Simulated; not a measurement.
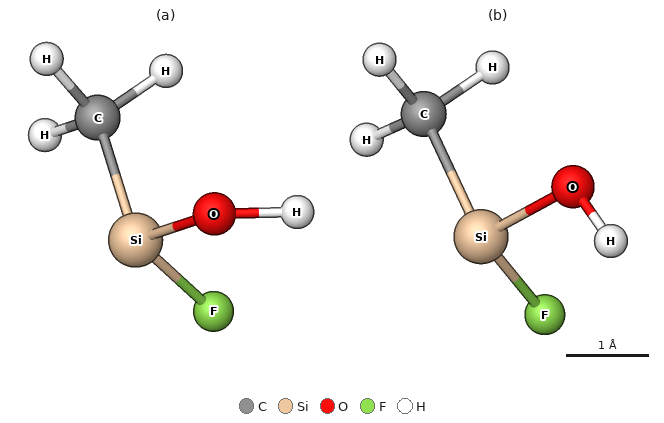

The structure of CH$_{4}$FOSi (multiplicity 2) (coarse preliminary run) before (left) and after (right) a relaxation, at one scale.

Style: ball-and-stick. Shown from a free direction.

The start comes from a force field.

These are results of an electronic-structure code, UKS PBE-D4/def2-SVP, not measurements.

Input file:
```yaml
crystal:
  periodic: [false, false, false]
  atoms:
    - {symbol: C, position_ang: [-0.645100, 0.822900, -0.018400]}
    - {symbol: Si, position_ang: [-0.229000, -0.915000, 0.109400]}
    - {symbol: O, position_ang: [1.133300, -1.147800, 0.970800]}
    - {symbol: F, position_ang: [0.167900, -1.439800, -1.369900]}
    - {symbol: H, position_ang: [0.106800, 1.443900, -0.516800]}
    - {symbol: H, position_ang: [-0.891000, 1.319800, 0.952500]}
    - {symbol: H, position_ang: [-1.569400, 0.994000, -0.632300]}
    - {symbol: H, position_ang: [2.018700, -1.135000, 0.448900]}
basis:
  gaussian: {orbitals: def2-SVP}
magnetization: {spin_polarized: true, initial_magnetization: 1}
hamiltonian: {xc: pbe, dispersion: d4}
relax: {f_tol: 0.03, max_steps: 200}
```

Run as
```bash
dft run in.yaml --threads 4 --pin off --events-out ev --progress --plain --max-ram 10444MiB
```

Question: What changed between the two?

Answer: The largest move after the best rigid fit is that of H8, 0.66 Å. By element the largest moves are H 0.66 Å, O 0.51 Å, Si 0.17 Å, F 0.17 Å, C 0.11 Å. Some distances before and after: C1–Si2 1.792 → 1.883 Å, O3–H8 1.028 → 0.974 Å, Si2–O3 1.629 → 1.681 Å, Si2–F4 1.619 → 1.653 Å. Among the angles between lasting bonds that change: Si2–C1–H5 115.0° → 108.7°, C1–Si2–O3 111.8° → 105.7°, O3–Si2–F4 103.4° → 109.2°. Among other motions, groups turn about Si2–O3 by about 90°. After 15 accepted moves (16 points after the start) the energy has fallen by 36.2 kJ/mol. The largest force component goes from 3.1 to 0.012 eV/Å. The line search rejected the trial step at point 5 of the run, counted from 0.

Timing: the run behind this (8 atoms in its input) needed 15 s (wall time) on 4 threads of Arm Neoverse V2. The host was shared, and the program was a development build.
